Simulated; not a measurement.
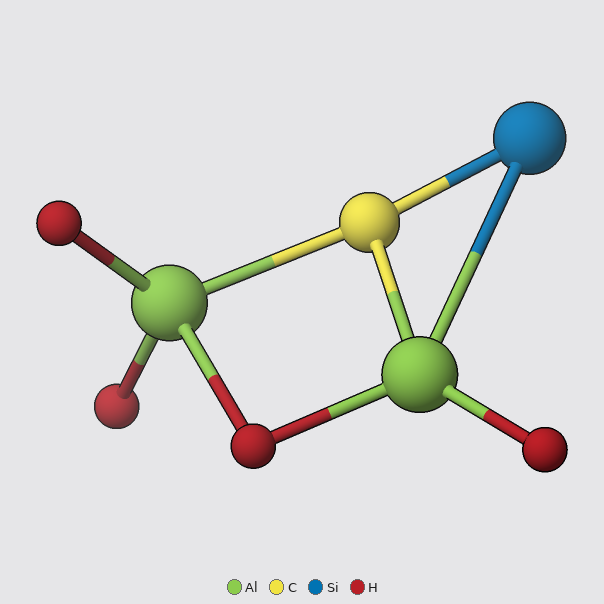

The computed structure is the end point of a PBE0-D4/def2-TZVP optimisation. No frequency run is at hand to confirm it as a minimum. Properties computed with RKS PBE0-D4/def2-TZVPP.

What is the HOMO energy (Kohn–Sham orbital)?

Answer. −7.22 eV.

What is the LUMO energy (Kohn–Sham orbital)?

Answer. −2.09 eV.

What is the dispersion correction?

Answer. −18.8 kJ/mol.

The PBE0-D4/def2-TZVPP run behind this (8 atoms in its input) took 4.9 s on 2 threads of Arm Neoverse V1. The host was shared, and the program was a development build.
